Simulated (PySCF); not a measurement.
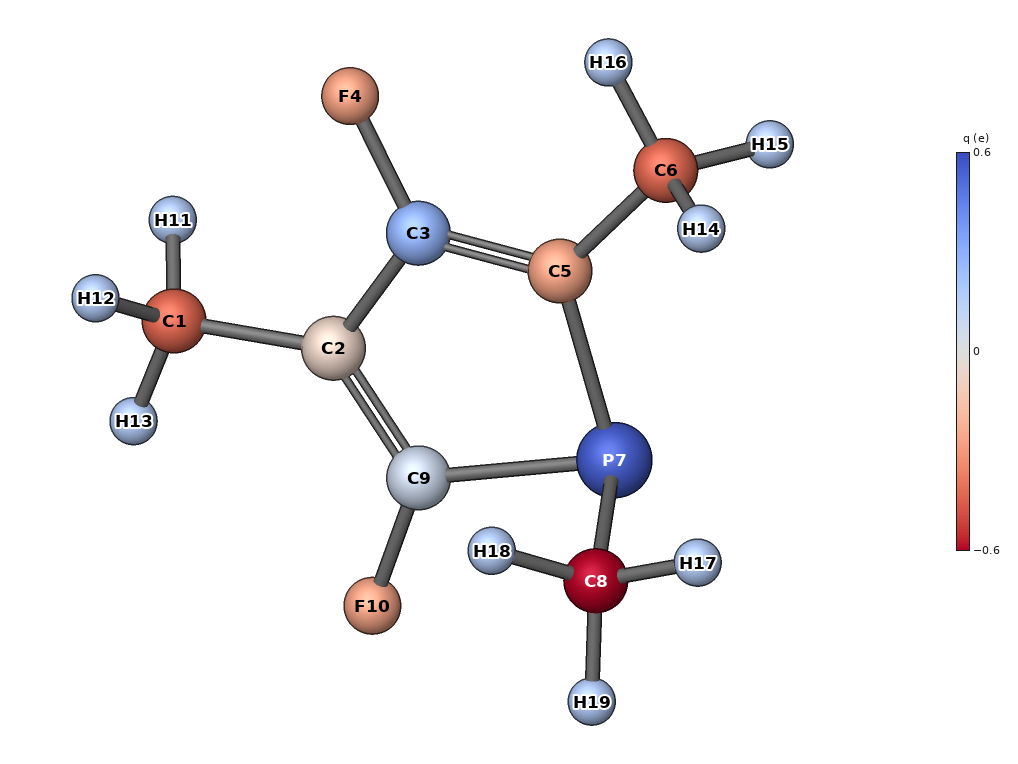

Atoms are coloured by their IAO charges. Computed geometry: GFN2-xTB optimisation. No frequency run is at hand to confirm it as a minimum. Properties computed with PBE0/pcSseg-1, gas phase (PySCF 2.14.0).

List the IAO charges.

```tsv
atom	value (e)
C1	−0.43
C2	−0.07
C3	0.27
F4	−0.27
C5	−0.26
C6	−0.42
P7	0.54
C8	−0.60
C9	0.07
F10	−0.26
H11	0.16
H12	0.16
H13	0.16
H14	0.15
H15	0.16
H16	0.16
H17	0.16
H18	0.16
H19	0.16
```

The geometry is semi-empirical. Around P such bond lengths and angles can be off by a tenth of an ångström or more and by several degrees, and values that hang on the shape move with them.

Cost: the PBE0/pcSseg-1 NMR shielding run behind this (19 atoms in its input) took 2 min of wall time on one thread (processor not recorded).
